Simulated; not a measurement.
**HfTa2: one candidate structure**

Where does HfTa2 go from the start given, CaCl2 type (Pnnm, No. 58)?

Program: an electronic-structure code. Level of theory: DFT PBE, scalar-relativistic, plane waves, PAW. These are calculated values, not measurements.

### 1 The structure to begin with

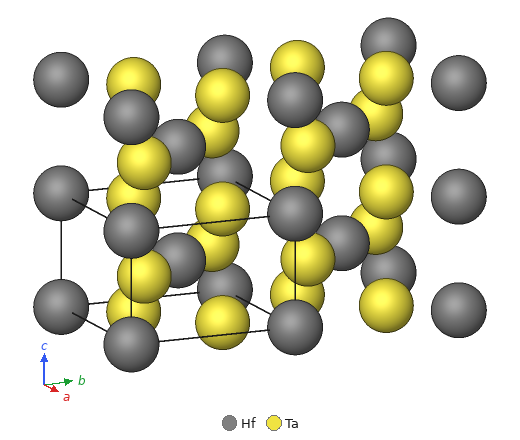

Start, viewed slightly off an axis; hafnium grey, tantalum yellow. 1×2×2 cells are drawn. Atoms on the faces are drawn again on the opposite ones.

Coordinates:

```
CELL_PARAMETERS angstrom
5.43683 0.00000 0.00000
0.00000 5.60237 0.00000
0.00000 0.00000 3.65940
ATOMIC_POSITIONS crystal
Hf 0.50000 0.50000 0.50000
Hf 0.00000 0.00000 0.00000
Ta 0.22500 0.82500 0.50000
Ta 0.72500 0.67500 0.00000
Ta 0.77500 0.17500 0.50000
Ta 0.27500 0.32500 0.00000
```

### 2 Quick check of gap, pressure and forces

File input.yaml:

```yaml
crystal:
  lattice:
    - [5.4368258962, 0.0, 0.0]
    - [0.0, 5.6023702744, 0.0]
    - [0.0, 0.0, 3.6594020455]
  atoms:
    - { symbol: Hf, position: [0.5, 0.5, 0.5] }
    - { symbol: Hf, position: [0.0, 0.0, 0.0] }
    - { symbol: Ta, position: [0.225, 0.825, 0.5] }
    - { symbol: Ta, position: [0.725, 0.675, 0.0] }
    - { symbol: Ta, position: [0.775, 0.175, 0.5] }
    - { symbol: Ta, position: [0.275, 0.325, 0.0] }
basis:
  ecutwfc: 420
kpoints:
  mp_grid: { grid: [4, 4, 6] }
hamiltonian:
  xc: pbe
scf:
  occupations: { method: gaussian, width: 0.1 }
  lower_state_search: "off"
output:
  forces: true
  stress: true
  eigenvalues: true
```

Launch:

```sh
$ dft run input.yaml --threads 1 --pin off --max-ram 2560MiB --backend cpu --events-out ev --progress --plain --runs-dir out
```

Standard output, cut to the lines that bear on the results:

```text
[...]
SCF converged after 9 iterations
Free energy (F): -71155.189060 eV
[...]
E sigma→0 (E₀):  -71155.173636 eV
Entropy (-TS):   -0.030847 eV (-5.141 meV/atom)
Fermi energy:    19.897910 eV
[...]
--- Forces (eV/Å), atoms counted from 1 ---
  atom   1  Hf     0.00000000     0.00000000     0.00000000
  atom   2  Hf     0.00000000    -0.00000000     0.00000000
  atom   3  Ta     1.64940591     0.17771777     0.00000000
  atom   4  Ta     1.64940591    -0.17771777     0.00000000
  atom   5  Ta    -1.64940591    -0.17771777     0.00000000
  atom   6  Ta    -1.64940591     0.17771777     0.00000000
[...]
--- Stress (GPa, compression-positive) ---
       39.458724      -0.000000      -0.000000
       -0.000000      36.141669      -0.000000
       -0.000000      -0.000000      55.883390
  P = ⅓ Tr σ = 43.8279 GPa (438.279 kbar)
--- Band table (eV; the first three rows and the last of 36) ---
[...]
```

Run time: 7.8 s. Hardware: 1 thread of Intel Xeon 6975P-C (Granite Rapids), shared host; peak memory 0.52 GiB.

Read-out: pressure 43.8 GPa, largest force 1.66 eV/Å, gap on this mesh none (metal). Stress or forces are large, so a loose relaxation on a coarse mesh comes first.

### 3 A loose first relaxation

input.yaml: that of step 2 with these lines changed.

```diff
@@ -25 +25,6 @@
   eigenvalues: true
+relax:
+  adjacent_minimum: "off"
+  f_tol: 0.04
+  max_steps: 70
+  cell: { stress_tol: 0.4 }
```

Launch:

```sh
$ dft run input.yaml --threads 1 --pin off --max-ram 2560MiB --backend cpu --events-out ev --progress --plain --runs-dir out
```

Standard output:

```text
Warning: RAYON_NUM_THREADS=1 ignored (pool sized by the plan → 1); use --threads N
Engine: dft, x86_64-unknown-linux-gnu
Pseudopotentials: kind: paw
Pseudopotential: Hf, paw, valence charge 26, recommended cutoff 420 eV (normal), Hf.paw
Pseudopotential: Ta, paw, valence charge 13, recommended cutoff 420 eV (normal), Ta.paw
Functional definition: PBE
  parameter kappa = 0.804
  parameter beta = 0.06672455060314922
  exchange = pbe_x(kappa = kappa, mu = beta*pi^2/3)
  correlation = pbe_c(beta = beta)
Crystal: 6 atoms, lattice volume = 111.462 Å³
Basis set: ecut = 420 eV, 2173 PW (Γ), exchange–correlation on 80×80×50 points (8 copies of the dense FFT grid, shifted against one another)
Bands: 63, of which v1, the nominal top of the filled ones, is band 52 counted from 1 (51 counted from 0)
Symmetry: 8 space group operations
Space group: Pnnm (ITA 58), of the structure as read, at distance tolerance 4.8e-5 Å
k-points: 36 of 96
Non-local potential: Hf, projectors of the file, l = 0: 3, l = 1: 2, l = 2: 2, l = 3: 3
Non-local potential: Ta, projectors of the file, l = 0: 3, l = 1: 2, l = 2: 2, l = 3: 1
PAW form: soft (Blöchl's): semilocal exchange-correlation on the pseudo side does not see the compensation charge
PAW one-centre angular grid: Hf, 590 points (default); XC on 64 Gauss nodes
PAW one-centre angular grid: Ta, 590 points (default); XC on 64 Gauss nodes
Initial density: superposition of atomic densities (neutral atoms: chi_scale 0, normalization atom), corrected by the library's trained network
Initial wavefunctions: pseudopotential atomic-orbital guess
Functional: x = pbe(κ = 0.804, μ = 0.2195149727645171), c = pbe(β = 0.06672455060314922)
SCF iter   1: F=—  HF=-71155.297536 eV  |F-HF|=—  |Δ(HF+E_count)|=         —  Δρ=1.59e-2  dr2=4.11e-1  ethr=1.77e-3  ⟨swp⟩=5.6  Hψ=7617  notcnv=0
preconditioner: auto → Kerker (q_TF=auto, 2.697 Å⁻¹)  [metal: Δε(μ)=0.042 eV  Ē_g=8.621 eV  σ=0.100 eV  W_gap=0.23  n_scr=38 (ndim 8)  ℏωp=26.3 eV  f_vac=0.000  D(μ)=5.22/eV (n_scr^D=46)]
SCF iter   2: F=—  HF=-71155.208488 eV  |F-HF|=—  |Δ(HF+E_count)|=   8.90e-2  Δρ=9.09e-3  dr2=1.33e-1  ethr=3.95e-4  ⟨swp⟩=1.0  Hψ=2629  notcnv=0
SCF iter   3: F=—  HF=-71155.203213 eV  |F-HF|=—  |Δ(HF+E_count)|=   5.28e-3  Δρ=2.54e-3  dr2=1.10e-2  ethr=1.28e-4  ⟨swp⟩=2.0  Hψ=3139  notcnv=0
SCF iter   4: F=—  HF=-71155.189709 eV  |F-HF|=—  |Δ(HF+E_count)|=   1.35e-2  Δρ=1.09e-3  dr2=1.70e-3  ethr=1.06e-5  ⟨swp⟩=2.0  Hψ=3874  notcnv=0
SCF iter   5: F=—  HF=-71155.189609 eV  |F-HF|=—  |Δ(HF+E_count)|=   1.00e-4  Δρ=7.72e-4  dr2=6.99e-4  ethr=1.63e-6  ⟨swp⟩=2.0  Hψ=3876  notcnv=0
SCF iter   6: F=—  HF=-71155.189097 eV  |F-HF|=—  |Δ(HF+E_count)|=   5.11e-4  Δρ=1.89e-4  dr2=4.98e-5  ethr=6.72e-7  ⟨swp⟩=2.0  Hψ=3864  notcnv=0
SCF iter   7: F=—  HF=-71155.189037 eV  |F-HF|=—  |Δ(HF+E_count)|=   5.99e-5  Δρ=4.36e-5  dr2=3.06e-6  ethr=4.79e-8  ⟨swp⟩=2.0  Hψ=3940  notcnv=0  defer=67
SCF iter   8: F=—  HF=-71155.189060 eV  |F-HF|=—  |Δ(HF+E_count)|=   2.22e-5  Δρ=9.70e-6  dr2=1.38e-7  ethr=2.94e-9  ⟨swp⟩=2.2  Hψ=3449  notcnv=0  defer=70
SCF iter   9: F=-71155.189060 eV  HF=-71155.189060 eV  |F-HF|=2.08e-8  |Δ(HF+E_count)|=   3.28e-8  Δρ=3.20e-6  dr2=1.43e-8  ethr=9.62e-11  ⟨swp⟩=9.6  Hψ=8710  notcnv=0
SCF 1 converged in 9 iterations: F = -71155.189060 eV  dr2 = 1.43e-8
relax step   1: F+E_penalty+E_count = -71155.18905960 eV  Δ(F+E_penalty+E_count) = +0.000e0 eV  max|allowed force component| = 1.649e0 eV/Å  Δτ_max = 0.0000 Å  P = +43.828 GPa  Ω = 111.462 Å³  (9 SCF iters, dr2 threshold 1.00e-7 eV, accepted)
[... from here on, the SCF cycles and remarks between the steps are left out ...]
relax step   2: F+E_penalty+E_count = -71158.05831872 eV  Δ(F+E_penalty+E_count) = -2.869e0 eV  max|allowed force component| = 8.415e-1 eV/Å  Δτ_max = 0.0447 Å  P = +19.383 GPa  Ω = 124.788 Å³  energy of the carried Pulay correction = -7.691e-3 eV  (8 SCF iters, dr2 threshold 6.00e-7 eV, accepted)
relax step   3: F+E_penalty+E_count = -71159.83443881 eV  Δ(F+E_penalty+E_count) = -1.776e0 eV  max|allowed force component| = 1.135e0 eV/Å  Δτ_max = 0.1950 Å  P = +6.006 GPa  Ω = 134.019 Å³  energy of the carried Pulay correction = -1.253e-2 eV  (8 SCF iters, dr2 threshold 6.00e-7 eV, accepted)
relax step   4: F+E_penalty+E_count = -71160.88788710 eV  Δ(F+E_penalty+E_count) = -1.053e0 eV  max|allowed force component| = 1.414e0 eV/Å  Δτ_max = 0.1256 Å  P = +2.927 GPa  Ω = 135.857 Å³  energy of the carried Pulay correction = -1.345e-2 eV  (8 SCF iters, dr2 threshold 6.00e-7 eV, accepted)
relax step   5: F+E_penalty+E_count = -71161.94798165 eV  Δ(F+E_penalty+E_count) = -1.060e0 eV  max|allowed force component| = 1.371e0 eV/Å  Δτ_max = 0.1952 Å  P = +0.888 GPa  Ω = 137.498 Å³  energy of the carried Pulay correction = -1.427e-2 eV  (8 SCF iters, dr2 threshold 6.00e-7 eV, accepted)
relax step   6: F+E_penalty+E_count = -71162.99631294 eV  Δ(F+E_penalty+E_count) = -1.048e0 eV  max|allowed force component| = 1.559e0 eV/Å  Δτ_max = 0.1461 Å  P = +0.733 GPa  Ω = 137.253 Å³  energy of the carried Pulay correction = -1.415e-2 eV  (8 SCF iters, dr2 threshold 6.00e-7 eV, accepted)
relax step   7: F+E_penalty+E_count = -71163.81189342 eV  Δ(F+E_penalty+E_count) = -8.156e-1 eV  max|allowed force component| = 1.096e0 eV/Å  Δτ_max = 0.1500 Å  P = +0.719 GPa  Ω = 135.963 Å³  energy of the carried Pulay correction = -1.351e-2 eV  (8 SCF iters, dr2 threshold 6.00e-7 eV, accepted)
relax step   8: F+E_penalty+E_count = -71164.30223925 eV  Δ(F+E_penalty+E_count) = -4.903e-1 eV  max|allowed force component| = 4.219e-1 eV/Å  Δτ_max = 0.1423 Å  P = -0.235 GPa  Ω = 135.638 Å³  energy of the carried Pulay correction = -1.334e-2 eV  (7 SCF iters, dr2 threshold 6.00e-7 eV, accepted)
relax step   9: F+E_penalty+E_count = -71164.62379651 eV  Δ(F+E_penalty+E_count) = -3.216e-1 eV  max|allowed force component| = 1.613e-1 eV/Å  Δτ_max = 0.0862 Å  P = -0.744 GPa  Ω = 134.832 Å³  energy of the carried Pulay correction = -1.294e-2 eV  (7 SCF iters, dr2 threshold 6.00e-7 eV, accepted)
relax step  10: F+E_penalty+E_count = -71165.07964183 eV  Δ(F+E_penalty+E_count) = -4.558e-1 eV  max|allowed force component| = 1.832e-1 eV/Å  Δτ_max = 0.0599 Å  P = -1.942 GPa  Ω = 134.163 Å³  energy of the carried Pulay correction = -1.261e-2 eV  (8 SCF iters, dr2 threshold 6.00e-7 eV, accepted)
relax step  11: F+E_penalty+E_count = -71165.65287830 eV  Δ(F+E_penalty+E_count) = -5.732e-1 eV  max|allowed force component| = 1.641e-1 eV/Å  Δτ_max = 0.0421 Å  P = -3.035 GPa  Ω = 132.497 Å³  energy of the carried Pulay correction = -1.176e-2 eV  (7 SCF iters, dr2 threshold 6.00e-7 eV, accepted)
relax step  12: F+E_penalty+E_count = -71166.25027677 eV  Δ(F+E_penalty+E_count) = -5.974e-1 eV  max|allowed force component| = 1.837e-1 eV/Å  Δτ_max = 0.0238 Å  P = -3.704 GPa  Ω = 129.870 Å³  energy of the carried Pulay correction = -1.040e-2 eV  (7 SCF iters, dr2 threshold 6.00e-7 eV, accepted)
relax step  13: F+E_penalty+E_count = -71166.84677013 eV  Δ(F+E_penalty+E_count) = -5.965e-1 eV  max|allowed force component| = 1.840e-1 eV/Å  Δτ_max = 0.0118 Å  P = -3.636 GPa  Ω = 126.562 Å³  energy of the carried Pulay correction = -8.651e-3 eV  (7 SCF iters, dr2 threshold 6.00e-7 eV, accepted)
relax step  14: F+E_penalty+E_count = -71167.38743004 eV  Δ(F+E_penalty+E_count) = -5.407e-1 eV  max|allowed force component| = 2.553e-1 eV/Å  Δτ_max = 0.0120 Å  P = +0.173 GPa  Ω = 121.191 Å³  energy of the carried Pulay correction = -5.702e-3 eV  (7 SCF iters, dr2 threshold 6.00e-7 eV, accepted)
relax step  15: F+E_penalty+E_count = -71168.09442459 eV  Δ(F+E_penalty+E_count) = -7.070e-1 eV  max|allowed force component| = 1.575e-1 eV/Å  Δτ_max = 0.0347 Å  P = +0.395 GPa  Ω = 118.740 Å³  energy of the carried Pulay correction = -4.311e-3 eV  (8 SCF iters, dr2 threshold 6.00e-7 eV, accepted)
relax step  16: F+E_penalty+E_count = -71168.60483525 eV  Δ(F+E_penalty+E_count) = -5.104e-1 eV  max|allowed force component| = 4.402e-1 eV/Å  Δτ_max = 0.0314 Å  P = +0.242 GPa  Ω = 116.253 Å³  energy of the carried Pulay correction = -2.869e-3 eV  (8 SCF iters, dr2 threshold 6.00e-7 eV, accepted)
relax step  17: F+E_penalty+E_count = -71168.38579702 eV  Δ(F+E_penalty+E_count) = +2.190e-1 eV  max|allowed force component| = 1.055e0 eV/Å  Δτ_max = 0.0935 Å  P = +7.887 GPa  Ω = 111.919 Å³  energy of the carried Pulay correction = -2.791e-4 eV  (7 SCF iters, dr2 threshold 6.00e-7 eV, rejected (line search))
relax step  18: F+E_penalty+E_count = -71168.65684792 eV  Δ(F+E_penalty+E_count) = -5.201e-2 eV  max|allowed force component| = 1.443e-1 eV/Å  Δτ_max = 0.0294 Å  P = -1.338 GPa  Ω = 116.840 Å³  energy of the carried Pulay correction = -3.212e-3 eV  (9 SCF iters, accepted)
relax step  19: F+E_penalty+E_count = -71168.66609490 eV  Δ(F+E_penalty+E_count) = -9.247e-3 eV  max|allowed force component| = 2.173e-3 eV/Å  Δτ_max = 0.0065 Å  P = +0.015 GPa  Ω = 116.440 Å³  energy of the carried Pulay correction = -2.978e-3 eV  (6 SCF iters, dr2 threshold 6.00e-7 eV, accepted)
relax step  20: F+E_penalty+E_count = -71169.36401063 eV  Δ(F+E_penalty+E_count) = -6.979e-1 eV  max|allowed force component| = 5.659e-2 eV/Å  Δτ_max = 0.0000 Å  P = +6.075 GPa  Ω = 116.440 Å³  stress off target by 1.74e1 GPa  SCF on the basis re-selected at this cell (its energy is not comparable with the rows above)  (8 SCF iters)
relax step  21: F+E_penalty+E_count = -71169.62829439 eV  Δ(F+E_penalty+E_count) = -2.643e-1 eV  max|allowed force component| = 7.378e-2 eV/Å  Δτ_max = 0.0020 Å  P = +4.001 GPa  Ω = 117.443 Å³  energy of the carried Pulay correction = -3.882e-4 eV  (7 SCF iters, dr2 threshold 6.00e-7 eV, accepted)
relax step  22: F+E_penalty+E_count = -71169.80599463 eV  Δ(F+E_penalty+E_count) = -1.777e-1 eV  max|allowed force component| = 3.996e-2 eV/Å  Δτ_max = 0.0031 Å  P = +0.975 GPa  Ω = 119.357 Å³  energy of the carried Pulay correction = -1.142e-3 eV  (6 SCF iters, dr2 threshold 6.00e-7 eV, accepted)
relax step  23: F+E_penalty+E_count = -71169.82950937 eV  Δ(F+E_penalty+E_count) = -2.351e-2 eV  max|allowed force component| = 2.947e-2 eV/Å  Δτ_max = 0.0014 Å  P = +0.289 GPa  Ω = 119.740 Å³  energy of the carried Pulay correction = -1.321e-3 eV  (6 SCF iters, dr2 threshold 6.00e-7 eV, accepted)
relax step  24: F+E_penalty+E_count = -71169.83020886 eV  Δ(F+E_penalty+E_count) = -6.995e-4 eV  max|allowed force component| = 3.328e-3 eV/Å  Δτ_max = 0.0022 Å  P = +0.049 GPa  Ω = 119.948 Å³  energy of the carried Pulay correction = -1.406e-3 eV  (6 SCF iters, dr2 threshold 6.00e-7 eV, accepted)
relax step  25: F+E_penalty+E_count = -71169.83318626 eV  Δ(F+E_penalty+E_count) = -2.977e-3 eV  max|allowed force component| = 3.179e-3 eV/Å  Δτ_max = 0.0000 Å  P = +0.054 GPa  Ω = 119.948 Å³  stress off target by 1.39e-1 GPa  SCF on the basis re-selected at this cell (its energy is not comparable with the rows above)  (6 SCF iters)
basis re-selected at this cell: Δ(F+E_penalty+E_count) = -2.977e-3 eV, ΔP = +0.005 GPa vs the last step (what re-selecting the basis moved, of the pressure what is left beyond the Pulay correction that the steps carried, after the strain that the cell walked since its last selection, with what the two solves' SCF thresholds leave and, on support functions, any second-order correction that the steps lacked; it is no measure of the basis error at this ecutwfc). The dense FFT grid was sized anew with the basis: this SCF ran on 60×36×20 points, the steps before it on 54×36×20, so part of this shift can come from that change (see relax.cell in the input reference). This SCF's stress stands 1.39e-1 GPa from its target on what of the cell is left free (relax.cell.stress_tol is 4.00e-1 GPa) and its largest allowed force component is 3.18e-3 eV/Å (relax.f_tol is 4.00e-2 eV/Å): within both
SCF converged after 6 iterations
Free energy (F): -71169.833186 eV
Harris-Foulkes:  -71169.833186 eV  (|F-HF|=1.46e-11)
Internal energy: -71169.801477 eV  (E = F + TS)
E sigma→0 (E₀):  -71169.817331 eV
Entropy (-TS):   -0.031710 eV (-5.285 meV/atom)
Fermi energy:    18.580578 eV
--- Per-component energies (eV) ---
  E_band       = -406.703416
  E_kinetic    = 2312.679983
  E_local      = -13925.466105  (includes V_loc(G=0)·N_el)
  E_nonlocal   = -2429.585160
  E_hartree    = 6297.605128
  E_xc         = -1473.749970
  E_vxc        = -1348.144666  (∫ρ·V_xc dr)
  E_paw        = -47443.079347  (= ΣΔE_a)
  E_vpaw       = 2388.602060  (= ΣTr[D̂ρ^β])
  E_aug_tail   = 0.000612  (compensation charges beyond the density's cutoff)
  E_ewald      = -14508.206618
  E_smearing   = -0.031710  (= −TS)
  E_closure    = 0.000000  (closes the sum)
  Σ components = -71169.833186   (vs F -71169.833186, Δ=0.00e0)
--- Forces (eV/Å), atoms counted from 1 ---
  atom   1  Hf     0.00000000    -0.00000000     0.00000000
  atom   2  Hf     0.00000000     0.00000000     0.00000000
  atom   3  Ta     0.00317851     0.00137435    -0.00000000
  atom   4  Ta     0.00317851    -0.00137435    -0.00000000
  atom   5  Ta    -0.00317851    -0.00137435     0.00000000
  atom   6  Ta    -0.00317851     0.00137435     0.00000000
  max |Σ_I F_I| component: 2.17e-30 eV/Å
--- Stress (GPa, compression-positive) ---
        0.138720       0.000000      -0.000000
        0.000000       0.024894      -0.000000
       -0.000000      -0.000000      -0.000729
  P = ⅓ Tr σ = 0.0543 GPa (0.543 kbar)
--- Band table (eV; the first three rows and the last of 36) ---
  k-point 0: bands = ["-48.9170", "-48.9033", "-48.8838", "-48.8704", "-42.8019", "-42.8011", "-15.6707", "-15.6106", "-15.5839", "-15.5498", "-15.3372", "-15.3264", "-15.2331", "-15.1784", "-15.0720", "-15.0500", "-14.9772", "-14.9567", "-11.5273", "-11.5218", "-11.5058", "-11.4892", "-11.0456", "-11.0421", "7.2041", "7.2043", "7.2156", "7.2166", "7.2662", "7.2670", "7.2701", "7.2714", "7.2753", "7.2769", "7.2799", "7.2829", "7.2918", "7.2929", "10.9681", "13.4745", "13.9826", "14.4625", "15.9175", "16.2091", "16.3635", "17.1126", "17.3119", "17.5674", "17.7275", "18.0867", "18.1750", "18.2383", "18.6374", "18.6648", "19.3093", "20.1684", "20.2278", "20.3763", "21.0412", "21.4227", "21.5674", "21.6097", "21.7095"]
[... 3 lines left out ...]
--- Relaxed structure (23 steps of the walk, 22 accepted, 2 SCFs on fresh bases) ---
  F+E_penalty+E_count = -71169.83318626 eV   max|allowed force component| = 3.179e-3 eV/Å   (the final SCF, on the basis selected at the relaxed cell)
  cell:  # Å, volume = 119.9477 Å³
    - [8.3514710301216, -1.1250708112736319e-33, -7.397569284023875e-33]
    - [1.6917475197556657e-33, 5.022018964693204, 1.9057039461479053e-33]
    - [-4.9791331719129804e-33, 1.2447832929782451e-33, 2.8598993035224325]
  atoms:
    - { symbol: Hf, position: [0.5, 0.5, 0.5] }
    - { symbol: Hf, position: [-2.858327898603565e-19, 1.519176105317801e-18, 2.967364920549937e-67] }
    - { symbol: Ta, position: [0.3198206612283585, 0.9999421373514372, 0.5] }
    - { symbol: Ta, position: [0.8198206612283587, 0.5000578626485634, -3.4211388289180104e-49] }
    - { symbol: Ta, position: [0.6801793387716415, 5.7862648563183745e-5, 0.5] }
    - { symbol: Ta, position: [0.1801793387716415, 0.4999421373514367, -6.41463530422127e-50] }
```

Wall time 4.8 min (1 thread of Intel Xeon 6975P-C (Granite Rapids), shared host); peak memory 0.56 GiB.

Relaxation path:

| step | energy from step 1 (eV/cell) | largest force component (eV/Å) | pressure (GPa) | volume (Å³) |
| --- | --- | --- | --- | --- |
| 1 | 0.0000 | 1.6494 | 43.83 | 111.46 |
| 2 | -2.8693 | 0.8415 | 19.38 | 124.79 |
| 3 | -4.6454 | 1.1352 | 6.01 | 134.02 |
| 4 | -5.6988 | 1.4136 | 2.93 | 135.86 |
| 5 | -6.7589 | 1.3708 | 0.89 | 137.50 |
| 6 | -7.8073 | 1.5594 | 0.73 | 137.25 |
| 7 | -8.6228 | 1.0959 | 0.72 | 135.96 |
| 8 | -9.1132 | 0.4219 | -0.23 | 135.64 |
| 9 | -9.4347 | 0.1613 | -0.74 | 134.83 |
| 10 | -9.8906 | 0.1832 | -1.94 | 134.16 |
| 11 | -10.4638 | 0.1641 | -3.03 | 132.50 |
| 12 | -11.0612 | 0.1837 | -3.70 | 129.87 |
| 13 | -11.6577 | 0.1840 | -3.64 | 126.56 |
| 14 | -12.1984 | 0.2553 | 0.17 | 121.19 |
| 15 | -12.9054 | 0.1575 | 0.40 | 118.74 |
| 16 | -13.4158 | 0.4402 | 0.24 | 116.25 |
| 17 | -13.1967 | 1.0554 | 7.89 | 111.92 |
| 18 | -13.4678 | 0.1443 | -1.34 | 116.84 |
| 19 | -13.4770 | 0.0022 | 0.02 | 116.44 |
| 20 | -14.1750 | 0.0566 | 6.07 | 116.44 |
| 21 | -14.4392 | 0.0738 | 4.00 | 117.44 |
| 22 | -14.6169 | 0.0400 | 0.98 | 119.36 |
| 23 | -14.6404 | 0.0295 | 0.29 | 119.74 |
| 24 | -14.6411 | 0.0033 | 0.05 | 119.95 |
| 25 | -14.6441 | 0.0032 | 0.05 | 119.95 |

Step 1 is the start. Steps 20, 25 each repeat the geometry before them on a plane-wave basis chosen anew, so the energy can jump there without any move. Step 17 was tried and not accepted.

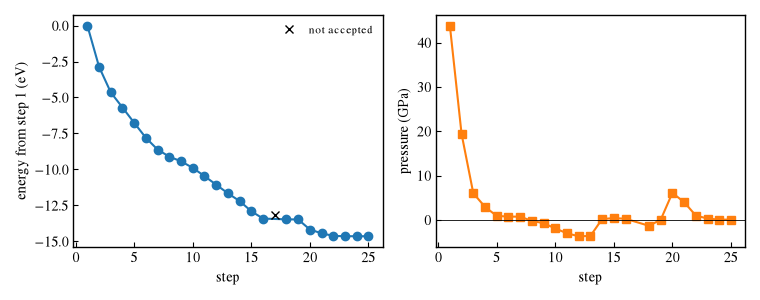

Energy and pressure along the relaxation.

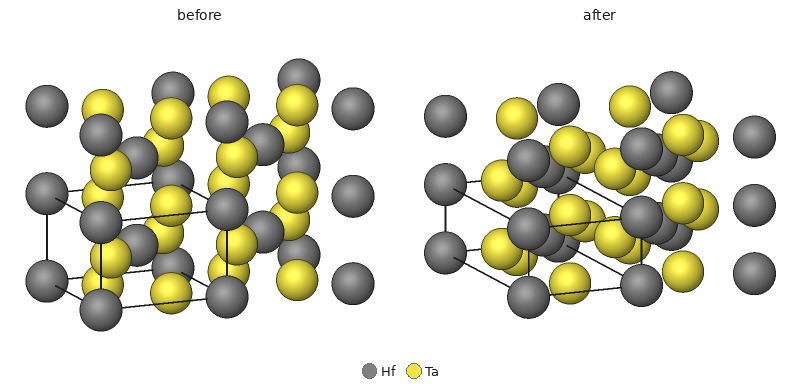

Before and after, at one scale.

|  | before | after | change |
| --- | --- | --- | --- |
| a (Å) | 5.437 | 8.351 | +53.6 % |
| b (Å) | 5.602 | 5.022 | -10.4 % |
| c (Å) | 3.659 | 2.860 | -21.8 % |
| volume (Å³/atom) | 18.58 | 19.99 | +7.6 % |
| shortest distance (Å) | 2.356 | 2.860 | +21.4 % |
| space group (0.01 Å) | Pnnm | Immm | changed |

(Continued in part 2 of 2.)
